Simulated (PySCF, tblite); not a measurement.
# C₆H₁₃BrOSi: geometry, infrared bands and NMR shifts

What infrared bands and NMR shifts should C₆H₁₃BrOSi (`CC(=O)[SiH2]C(C)(C)CBr`) show?

The runs use tblite 0.8.0 and PySCF 2.14.0, with density-fitted response routines of our own; the level of theory stands in each step. All values are computed, except where a source is named. Atoms are numbered from 0 throughout.

## (1) The starting structure

22 atoms, charge 0, multiplicity 1; geometry from: force field or distance geometry start.

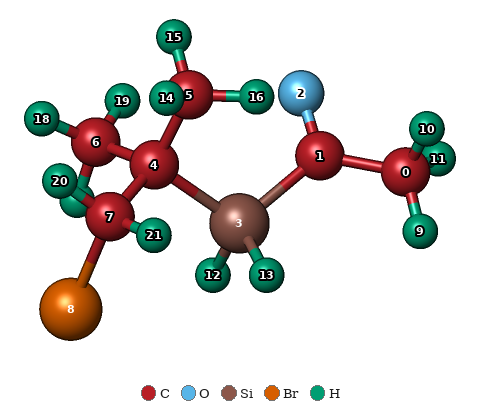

As it starts; carbon red, oxygen blue, silicon brown, bromine orange, hydrogen teal, atoms numbered; sticks join atoms by distance.

## (2) Optimising the geometry with GFN2-xTB

What the job is given:

```
{"job": {"kind": "relax", "xc": "GFN2-xTB", "basis": "xTB"}, "charge": 0, "multiplicity": 1}
C      3.266600     0.475900    -0.035500
C      1.890600     0.387300    -0.582700
O      1.538600     1.216600    -1.403200
Si     0.667200    -0.893700    -0.110700
C     -1.038200    -0.110700     0.069500
C     -0.837700     1.282200     0.574700
C     -1.790400    -0.175700    -1.250300
C     -1.837900    -0.908300     1.066500
Br    -1.982600    -2.737900     0.381500
H      3.586700    -0.357200     0.581900
H      3.311300     1.399800     0.585200
H      3.974500     0.616900    -0.881100
H      0.636300    -2.039500    -1.012800
H      0.986400    -1.405400     1.254100
H     -1.434300     1.360100     1.511900
H     -1.135600     2.067300    -0.145400
H      0.238000     1.506600     0.866300
H     -1.815400    -1.274200    -1.536500
H     -2.841100     0.107700    -1.043400
H     -1.301000     0.436800    -2.030500
H     -2.837500    -0.435400     1.140000
H     -1.254900    -0.900800     1.999500
```

Command:

```sh
OMP_NUM_THREADS=1 python probes_run.py task.json out
```

One launch serves the whole session: the jobs run in the order shown.

Output:

```text
step      E/eV     max force
  0    -797.35806    2.429
  1    -797.62246    1.142
  2    -797.72992    1.283
  3    -797.80175    0.593
  4    -797.87254    0.693
  5    -797.91738    0.495
  6    -797.93760    0.392
  7    -797.95816    0.335
  8    -797.97148    0.304
  9    -797.98279    0.278
 10    -797.99258    0.262
 11    -798.00283    0.236
 12    -798.01244    0.253
 13    -798.02083    0.214
 14    -798.02746    0.179
 15    -798.03217    0.168
 16    -798.03543    0.141
 17    -798.03826    0.127
 18    -798.04120    0.111
 19    -798.04400    0.124
 20    -798.04639    0.117
 21    -798.04868    0.105
 22    -798.05164    0.135
 23    -798.05579    0.160
 24    -798.06083    0.184
 25    -798.06569    0.157
 26    -798.07020    0.131
 27    -798.07521    0.158
 28    -798.08068    0.167
 29    -798.08605    0.149
 30    -798.09126    0.158
 31    -798.09673    0.186
 32    -798.10258    0.209
 33    -798.10830    0.190
 34    -798.11329    0.149
 35    -798.11790    0.188
 36    -798.11310    0.444
 37    -798.12624    0.200
 38    -798.13020    0.176
 39    -798.14173    0.167
 40    -798.14530    0.168
 41    -798.15836    0.156
 42    -798.16389    0.164
 43    -798.16722    0.226
 44    -798.17247    0.146
 45    -798.17805    0.130
 46    -798.18459    0.125
 47    -798.19006    0.147
 48    -798.19465    0.137
 49    -798.19801    0.099
 50    -798.20056    0.096
 51    -798.20277    0.099
 52    -798.20486    0.129
 53    -798.20657    0.104
 54    -798.20799    0.099
 55    -798.20971    0.078
 56    -798.21180    0.128
 57    -798.21415    0.134
 58    -798.21626    0.093
 59    -798.21818    0.097
 60    -798.21990    0.078
 61    -798.22129    0.076
 62    -798.22226    0.079
 63    -798.22310    0.077
 64    -798.22410    0.074
 65    -798.22523    0.105
 66    -798.22622    0.080
 67    -798.22694    0.060
 68    -798.22750    0.053
 69    -798.22820    0.066
 70    -798.22897    0.075
 71    -798.22957    0.052
 72    -798.23004    0.045
 73    -798.23060    0.054
 74    -798.23136    0.080
 75    -798.23219    0.083
 76    -798.23284    0.065
 77    -798.23331    0.057
 78    -798.23377    0.044
 79    -798.23423    0.051
 80    -798.23461    0.042
 81    -798.23488    0.041
 82    -798.23515    0.039
 83    -798.23549    0.039
 84    -798.23585    0.040
 85    -798.23614    0.035
 86    -798.23638    0.038
 87    -798.23665    0.050
 88    -798.23703    0.049
 89    -798.23754    0.050
 90    -798.23797    0.051
 91    -798.23834    0.044
 92    -798.23877    0.044
 93    -798.23932    0.044
 94    -798.23972    0.033
 95    -798.23995    0.038
 96    -798.24012    0.031
 97    -798.24030    0.030
 98    -798.24051    0.034
 99    -798.24082    0.041
100    -798.24112    0.039
101    -798.24137    0.036
102    -798.24154    0.028
103    -798.24169    0.025
104    -798.24187    0.036
105    -798.24207    0.041
106    -798.24225    0.031
107    -798.24240    0.025
108    -798.24253    0.026
109    -798.24263    0.027
110    -798.24272    0.027
111    -798.24282    0.040
112    -798.24293    0.019
113    -798.24303    0.018
114    -798.24311    0.017
115    -798.24316    0.017
116    -798.24323    0.016
117    -798.24328    0.014
118    -798.24332    0.013
119    -798.24334    0.014
120    -798.24338    0.015
121    -798.24342    0.015
122    -798.24348    0.017
123    -798.24351    0.013
124    -798.24353    0.009
```

The steps of the relaxation: (not every step is listed)

| step | energy from step 0 (eV) | largest force (eV/Å) |
| --- | --- | --- |
| 0 | 0.0000 | 2.4293 |
| 1 | -0.2644 | 1.1418 |
| 2 | -0.3719 | 1.2832 |
| 3 | -0.4437 | 0.5931 |
| 4 | -0.5145 | 0.6932 |
| 5 | -0.5593 | 0.4955 |
| 6 | -0.5795 | 0.3917 |
| 7 | -0.6001 | 0.3349 |
| 8 | -0.6134 | 0.3041 |
| 19 | -0.6859 | 0.1237 |
| 30 | -0.7332 | 0.1579 |
| 41 | -0.8003 | 0.1557 |
| 52 | -0.8468 | 0.1293 |
| 63 | -0.8650 | 0.0774 |
| 74 | -0.8733 | 0.0804 |
| 85 | -0.8781 | 0.0350 |
| 96 | -0.8821 | 0.0314 |
| 107 | -0.8843 | 0.0246 |
| 118 | -0.8853 | 0.0127 |
| 119 | -0.8853 | 0.0143 |
| 120 | -0.8853 | 0.0147 |
| 121 | -0.8854 | 0.0152 |
| 122 | -0.8854 | 0.0171 |
| 123 | -0.8854 | 0.0134 |
| 124 | -0.8855 | 0.0094 |

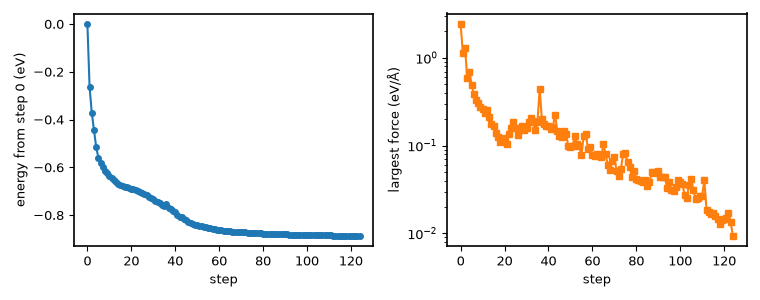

Energy and force, step by step.

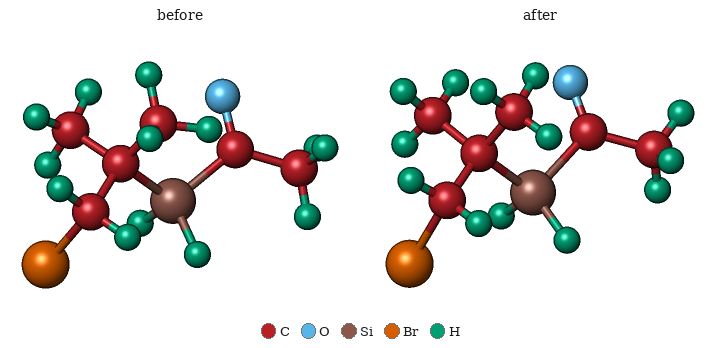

The geometry before (left) and after (right).

Close pairs (by a distance rule), those that changed most:

| bond | before (Å) | after (Å) | change (Å) |
| --- | --- | --- | --- |
| C1–Si3 | 1.833 | 1.926 | +0.093 |
| C5–H16 | 1.137 | 1.090 | -0.047 |
| C6–H17 | 1.135 | 1.089 | -0.047 |
| C4–C5 | 1.495 | 1.533 | +0.038 |
| Si3–C4 | 1.885 | 1.921 | +0.036 |
| C0–H10 | 1.114 | 1.088 | -0.026 |
| C0–H11 | 1.112 | 1.088 | -0.024 |
| C5–H14 | 1.114 | 1.090 | -0.023 |

The final coordinates are the input of the step that follows.

## (3) Vibrational analysis with GFN2-xTB

What the job is given:

```
{"job": {"kind": "ir", "xc": "GFN2-xTB", "basis": "xTB"}, "charge": 0, "multiplicity": 1}
C      3.258584     0.510203    -0.209643
C      1.884014     0.363690    -0.795405
O      1.512980     1.013641    -1.746572
Si     0.719494    -0.947007     0.002151
C     -1.019706    -0.142946     0.144138
C     -0.918187     1.289734     0.680343
C     -1.694670    -0.115498    -1.227139
C     -1.873877    -0.925740     1.131383
Br    -1.905330    -2.833309     0.744243
H      3.746465    -0.461889    -0.208257
H      3.166188     0.834695     0.824859
H      3.853611     1.228677    -0.769051
H      0.715766    -2.105704    -0.887979
H      1.220715    -1.287439     1.340322
H     -1.910021     1.724286     0.807622
H     -0.366829     1.910107    -0.021791
H     -0.408362     1.319299     1.642919
H     -1.852149    -1.123896    -1.606282
H     -2.663074     0.383261    -1.169902
H     -1.075571     0.425279    -1.939178
H     -2.914803    -0.597629     1.115796
H     -1.485647    -0.843218     2.146574
```

Output:

```text
mode    cm-1     km/mol
  1     -14.9      3.56
  2      41.3      2.69
  3      71.1      4.44
  4      99.5      2.51
  5     126.7      1.63
  6     129.1      0.48
  7     215.8      0.93
  8     225.5      3.75
  9     245.8      0.50
 10     264.0      0.85
 11     270.9      2.01
 12     309.8      2.03
 13     351.8      7.71
 14     389.8     12.45
 15     406.9      5.33
 16     456.0     31.07
 17     502.6     67.42
 18     582.3     14.23
 19     615.6      6.63
 20     637.5     11.02
 21     669.3      7.72
 22     728.1    265.21
 23     750.5    216.08
 24     862.2      9.87
 25     926.0      9.94
 26     948.6      1.87
 27     969.3      2.74
 28     973.6      0.84
 29     981.5     13.50
 30    1026.6      3.32
 31    1111.7      0.37
 32    1137.7     79.85
 33    1169.5      4.20
 34    1213.7      0.05
 35    1245.7      1.41
 36    1263.8     50.26
 37    1359.0     30.54
 38    1413.8      8.62
 39    1428.9     15.66
 40    1449.6      2.99
 41    1450.2      7.89
 42    1452.0     16.63
 43    1493.0      0.65
 44    1500.5      1.38
 45    1506.8      5.23
 46    1510.9      9.37
 47    1730.9    188.71
 48    2231.1    267.61
 49    2299.5    197.11
 50    2966.9     12.27
 51    2985.6     10.27
 52    2994.4      4.22
 53    2999.8     74.81
 54    3009.2     28.09
 55    3020.2      9.75
 56    3023.8     33.42
 57    3028.7      2.92
 58    3038.1     25.15
 59    3041.0      2.53
 60    3045.5     15.47
```

Which atoms move in the most intense modes:

| cm⁻¹ | km/mol | atoms |
| --- | --- | --- |
| 503 | 67.4 | H12 26 %, Si3 21 %, H13 21 %, C1 15 % |
| 728 | 265.2 | H13 39 %, H12 35 %, Si3 17 % |
| 750 | 216.1 | H12 48 %, H13 43 % |
| 1138 | 79.8 | C1 53 %, H11 23 %, C0 19 % |
| 1731 | 188.7 | C1 60 %, O2 39 % |
| 2231 | 267.6 | H13 97 % |
| 2300 | 197.1 | H12 97 % |
| 3000 | 74.8 | H14 55 %, H18 24 %, H16 12 % |

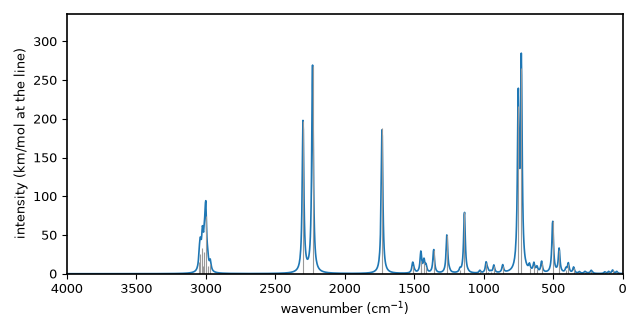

The infrared spectrum from these modes, unscaled. Lines are broadened to a width of 14 cm⁻¹ (Lorentzian).

## (4) Shielding tensors: PBE0/pcSseg-1

The job, as its differences from that of step 3:

```diff
@@ -1,2 +1,2 @@
-{"job": {"kind": "ir", "xc": "GFN2-xTB", "basis": "xTB"}, "charge": 0, "multiplicity": 1}
+{"job": {"kind": "nmr", "xc": "PBE0", "basis": "pcSseg-1"}, "charge": 0, "multiplicity": 1}
 C      3.258584     0.510203    -0.209643
```

Method: GIAO PBE0/pcSseg-1 NMR shielding, non-relativistic, gas phase.

Output:

```text
coarse grid: 82144 points
cycle   1  E = -3174.0740189055  dE = -3.231e-01  |g| = 1.048e+00  |ddm| = 4.191e+00
cycle   2  E = -3173.6351678403  dE =  4.389e-01  |g| = 1.712e+00  |ddm| = 2.301e+00
cycle   3  E = -3174.1898617590  dE = -5.547e-01  |g| = 4.013e-01  |ddm| = 2.012e+00
cycle   4  E = -3174.2183444026  dE = -2.848e-02  |g| = 9.384e-02  |ddm| = 3.123e-01
cycle   5  E = -3174.2200754861  dE = -1.731e-03  |g| = 2.717e-02  |ddm| = 1.061e-01
cycle   6  E = -3174.2202596448  dE = -1.842e-04  |g| = 8.160e-03  |ddm| = 3.741e-02
cycle   7  E = -3174.2202740395  dE = -1.439e-05  |g| = 2.677e-03  |ddm| = 9.331e-03
cycle   8  E = -3174.2202755364  dE = -1.497e-06  |g| = 7.551e-04  |ddm| = 2.840e-03
final grid: 173296 points
cycle   9  E = -3174.2202898143  dE =  1.469e-07  |g| = 1.356e-03  |ddm| = 3.410e-03
cycle  10  E = -3174.2202888086  dE =  1.006e-06  |g| = 2.634e-03  |ddm| = 3.265e-03
cycle  11  E = -3174.2202901935  dE = -1.385e-06  |g| = 2.438e-04  |ddm| = 2.094e-03
cycle  12  E = -3174.2202902059  dE = -1.240e-08  |g| = 2.799e-05  |ddm| = 2.098e-04
cycle  13  E = -3174.2202902061  dE = -1.874e-10  |g| = 8.116e-06  |ddm| = 3.768e-05
converged SCF energy = -3174.2202902061

GIAO shielding tensors (ppm)
atom      isotropic    diamagn.    paramagn.     s11        s22        s33       span
  0 C      142.286     252.150    -109.864    107.138    130.089    189.633     82.495
  1 C      -61.768     256.803    -318.570   -178.230   -109.355    102.281    280.511
  2 O     -501.215     402.214    -903.430  -1363.358   -495.297    355.009   1718.367
  3 Si     405.258     883.153    -477.895    368.000    397.465    450.309     82.309
  4 C      156.340     248.654     -92.314    139.875    155.426    173.720     33.845
  5 C      161.326     249.567     -88.241    146.295    149.382    188.301     42.007
  6 C      162.068     248.204     -86.135    142.475    157.118    186.612     44.137
  7 C      128.770     246.546    -117.776     92.748    136.069    157.493     64.745
  8 Br    2368.294    3124.046    -755.753   1945.398   2214.699   2944.783    999.385
  9 H       29.098      28.388       0.710     26.187     29.450     31.657      5.471
 10 H       29.168      30.273      -1.105     26.715     29.773     31.015      4.300
 11 H       29.468      27.628       1.840     26.625     27.141     34.638      8.014
 12 H       27.306      30.905      -3.599     23.398     27.626     30.895      7.498
 13 H       27.415      31.747      -4.332     23.228     26.537     32.479      9.250
 14 H       31.072      32.036      -0.963     27.185     28.487     37.545     10.361
 15 H       30.351      33.096      -2.744     26.028     28.732     36.294     10.266
 16 H       30.912      32.604      -1.692     26.637     28.647     37.452     10.815
 17 H       29.776      30.952      -1.176     24.264     30.673     34.391     10.127
 18 H       31.215      31.551      -0.336     27.704     27.858     38.083     10.380
 19 H       29.738      31.712      -1.974     24.141     28.053     37.020     12.879
 20 H       28.496      30.676      -2.180     21.776     28.919     34.793     13.017
 21 H       28.133      30.508      -2.375     21.398     29.102     33.900     12.501
```

Run time: 2.1 min. Hardware: 1 thread of Arm Neoverse N1, shared host; peak memory 1.1 GiB.

The references, computed at this level on geometries of the same kind, shield at (ppm): 1H TMS 31.72, 13C TMS 186.9, 29Si TMS 349.2, 17O H2O 336.1, 79Br HBr 2622. Their shielding less the atom's gives the shift. The references are single molecules in the gas phase, so shifts against H2O, NH3, PH3, H3PO4 or CFCl3 are not on the usual liquid scales and can be off by tens of ppm. Atoms listed in one row are averaged.

| atoms | environment | σ (ppm) | δ (ppm) | δ scaled to CDCl3 |
| --- | --- | --- | --- | --- |
| C1 | carbonyl carbon | -61.8 | 248.7 | 240.8 |
| C7 | sp3 CH2 bonded to Br | 128.8 | 58.2 | 40.0 |
| C0 | methyl carbon α to a carbonyl | 142.3 | 44.6 | 41.7 |
| C4 | fully substituted sp3 carbon bonded to Si | 156.3 | 30.6 | 27.9 |
| C5, C6 | methyl carbon | 161.7 | 25.2 | 22.7 |
| H12, H13 | hydrogen on a silicon bonded to 2 C | 27.36 | 4.36 | – |
| H20, H21 | hydrogen on an sp3 CH2 bonded to Br | 28.31 | 3.40 | 3.31 |
| H9, H10, H11 | hydrogen on a methyl carbon α to a carbonyl | 29.24 | 2.47 | 2.44 |
| H14, H15, H16, H17, H18, H19 | hydrogen on a methyl carbon | 30.51 | 1.21 | 1.24 |
| O2 | carbonyl oxygen | -501.2 | 837.3 | – |
| Si3 | silicon bonded to 2 C, 2 H | 405.3 | -56.1 | – |
| Br8 | bromine bonded to C | 2368 | 254 | – |

The scaled column applies a straight-line fit of computed shieldings to shifts measured in CDCl3, with any fitted terms for Cl, Br or S neighbours (root-mean-square error 0.16 ppm for H, 1.9 ppm for C).

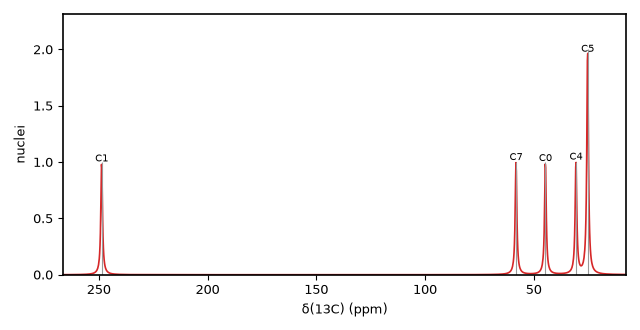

13C lines at the computed shifts, without couplings. Lines are broadened to a width of 0.89 ppm (Lorentzian).

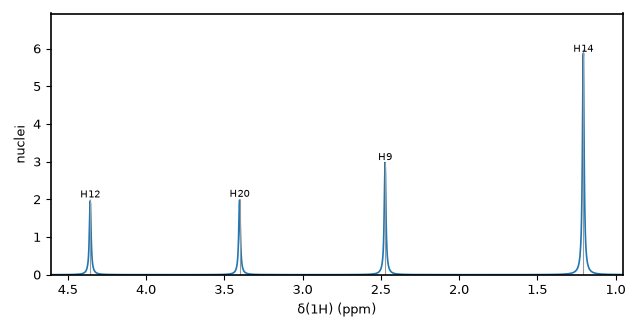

1H lines at the computed shifts, without couplings. Lines are broadened to a width of 0.01 ppm (Lorentzian).

The run also stored atomic charges by several schemes (e):

| atoms | Mulliken | IAO | Hirshfeld | ESP fit |
| --- | --- | --- | --- | --- |
| C0 | -0.25 | -0.47 | -0.13 | -0.58 |
| C1 | -0.06 | 0.16 | 0.09 | 0.61 |
| O2 | -0.35 | -0.40 | -0.21 | -0.49 |
| Si3 | 0.63 | 0.65 | 0.30 | 0.02 |
| C4 | -0.76 | -0.20 | -0.06 | 0.55 |
| C5, C6 | -0.17 | -0.42 | -0.12 | -0.50 |
| C7 | -0.08 | -0.28 | -0.05 | -0.85 |
| Br8 | -0.17 | -0.07 | -0.02 | -0.04 |

Mulliken charges:

C0 -0.25; C1 -0.06; O2 -0.35; Si3 0.63; C4 -0.76; C5 -0.18; C6 -0.16; C7 -0.08; Br8 -0.17; H9 0.14; H10 0.14; H11 0.13; H12 -0.03; H13 -0.06; H14 0.12; H15 0.14; H16 0.11; H17 0.13; H18 0.11; H19 0.14; H20 0.16; H21 0.16

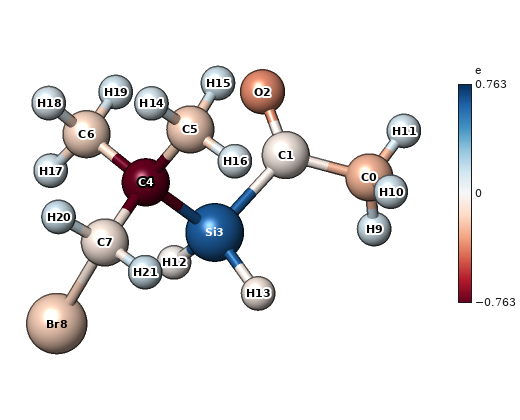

Mulliken charges, as colours on the atoms.

Mayer bond orders: C0–C1 1.00, C1–O2 1.92, C1–Si3 0.79, Si3–C4 0.83, C4–C5 1.01, C4–C6 1.00, C4–C7 0.98, C7–Br8 0.99.

## (5) Results

| quantity | value |
| --- | --- |
| strongest single infrared mode (GFN2-xTB) | 2231 cm⁻¹, 268 km/mol |
| zero-point energy (GFN2-xTB) | 108.5 kcal/mol |
| 13C shifts against TMS (PBE0/pcSseg-1, means over atoms taken as alike) | 248.7, 58.2, 44.6, 30.6, 25.2 ppm |
| 1H shifts against TMS (PBE0/pcSseg-1, means over atoms taken as alike) | 4.36, 3.40, 2.47, 1.21 ppm |
| 17O shifts against H2O (PBE0/pcSseg-1) | 837.3 ppm |
| 29Si shifts against TMS (PBE0/pcSseg-1) | -56.1 ppm |
| 79Br shifts against HBr (PBE0/pcSseg-1) | 254 ppm |

Relaxing lowered the energy by 0.885 eV in 124 steps; the close pair that moved most is C1–Si3, from 1.833 to 1.926 Å. The lowest mode is slightly imaginary (15i cm⁻¹), a soft motion within the noise of the Hessian, so the minimum is not strictly shown. The strongest single mode, at 2231 cm⁻¹, moves mainly H13. GFN2-xTB is a fitted tight-binding method: band positions and strengths are rough. Its intensities can rank the bands wrongly. C7 stands next to heavy halogen, whose spin-orbit shielding this run leaves out, so the computed shift lies too far downfield, most of all for carbon beside Br or I. At PBE0/pcSseg-1: Shielding is most anisotropic at O2 (span 1718 ppm, paramagnetic term -903 ppm). Spin-orbit coupling is left out, which matters for shieldings and couplings at and beside the heavy atoms.
